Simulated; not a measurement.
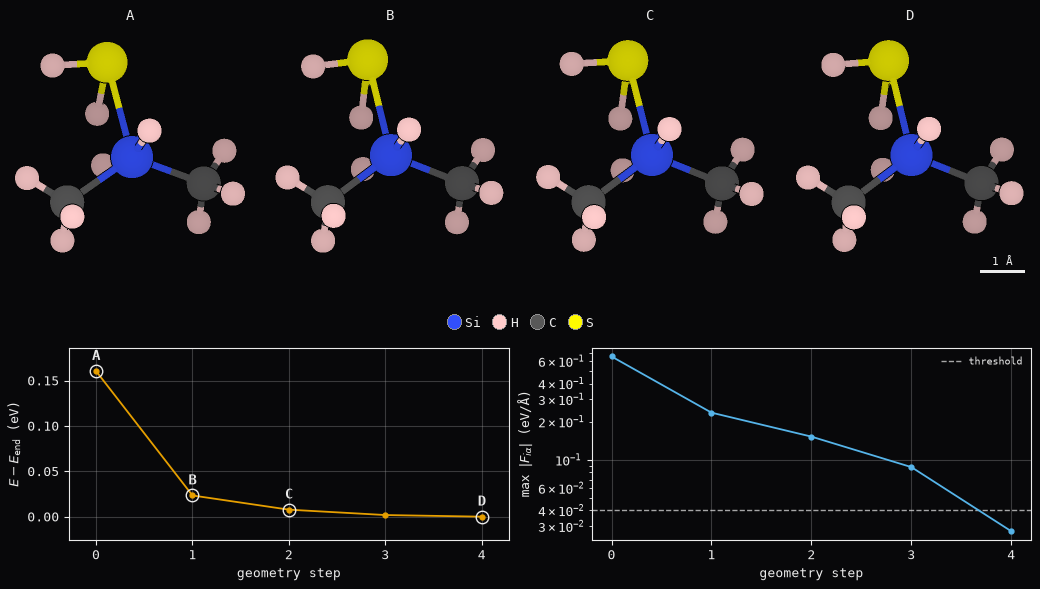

Frames of a constrained relaxation of C2H10SSi, marked on the history of the run. Style: ball-and-stick. Shown at a tilt.

The reaction that was planned forms Si1–S7, H2–H6 and breaks Si1–H2, H6–S7 (atoms numbered from 1 in input order).

Theory: RKS PBE0-D4/def2-SVP.

Input
```yaml
crystal:
  periodic: [false, false, false]
  atoms:
    - {symbol: Si, position_ang: [-0.183900, 0.099200, 0.333600]}
    - {symbol: H, position_ang: [1.215700, -0.429600, -0.914900]}
    - {symbol: C, position_ang: [-0.082100, -1.674300, 0.992400]}
    - {symbol: C, position_ang: [-1.129100, 0.719400, -1.193100]}
    - {symbol: H, position_ang: [-0.904600, 0.805800, 1.437000]}
    - {symbol: H, position_ang: [1.963600, 0.332600, -0.370300]}
    - {symbol: S, position_ang: [1.804600, 1.368600, 0.835300]}
    - {symbol: H, position_ang: [0.830100, -1.833800, 1.556500]}
    - {symbol: H, position_ang: [-0.918900, -1.872000, 1.652900]}
    - {symbol: H, position_ang: [-0.109200, -2.405300, 0.193200]}
    - {symbol: H, position_ang: [-2.158900, 0.931100, -0.927700]}
    - {symbol: H, position_ang: [-0.699900, 1.630800, -1.596100]}
    - {symbol: H, position_ang: [-1.137300, -0.017200, -1.987600]}
    - {symbol: H, position_ang: [1.509700, 2.344700, -0.011200]}
basis:
  gaussian: {orbitals: def2-SVP}
hamiltonian: {xc: pbe0, dispersion: d4}
relax: {f_tol: 0.04, max_steps: 150, escape_saddle: false, constraints: [{distance: [0, 6]}, {distance: [1, 5]}, {distance: [0, 1]}, {distance: [5, 6]}]}
```

Run as
```bash
dft run in.yaml --threads 8 --pin off --events-out ev --progress --plain --max-ram 19148MiB
```

**What happens along the run?**

Over 4 geometry steps the energy falls by 0.161 eV. The largest force component left free by the constraints goes from 0.65 to 0.027 eV/Å. H6 moves most after the best rigid fit: 0.19 Å. By element the largest moves are H 0.19 Å, S 0.06 Å, C 0.05 Å, Si 0.05 Å. Among the contacts that change: S7–H14 1.325 → 1.353 Å, Si1–H5 1.495 → 1.515 Å, Si1–C4 1.900 → 1.881 Å, Si1–C3 1.895 → 1.878 Å. Among the angles between lasting bonds that change: Si1–S7–H6 65.4° → 58.0°, C3–Si1–C4 127.7° → 123.9°, C4–Si1–S7 113.9° → 116.8°. From step 0 to 1: H6 moves most (0.21 Å), energy −0.137 eV. From step 1 to 2: H14 moves most (0.10 Å), energy −0.016 eV. From step 2 to 4: H14 moves most (0.06 Å), energy −0.008 eV.

```json
{"step": "0", "E − E(0), eV": "0.0000", "largest force component, eV/Å": "0.6541"}
{"step": "1", "E − E(0), eV": "-0.1372", "largest force component, eV/Å": "0.2360"}
{"step": "2", "E − E(0), eV": "-0.1528", "largest force component, eV/Å": "0.1527"}
{"step": "3", "E − E(0), eV": "-0.1587", "largest force component, eV/Å": "0.0878"}
{"step": "4", "E − E(0), eV": "-0.1605", "largest force component, eV/Å": "0.0274"}
```

Run time: the PBE0-D4/def2-SVP run behind this (14 atoms in its input) took 16 s (wall time) on 8 threads of Intel Xeon at 2.5 GHz. The host was shared, so the time is rough. The program was a development build.
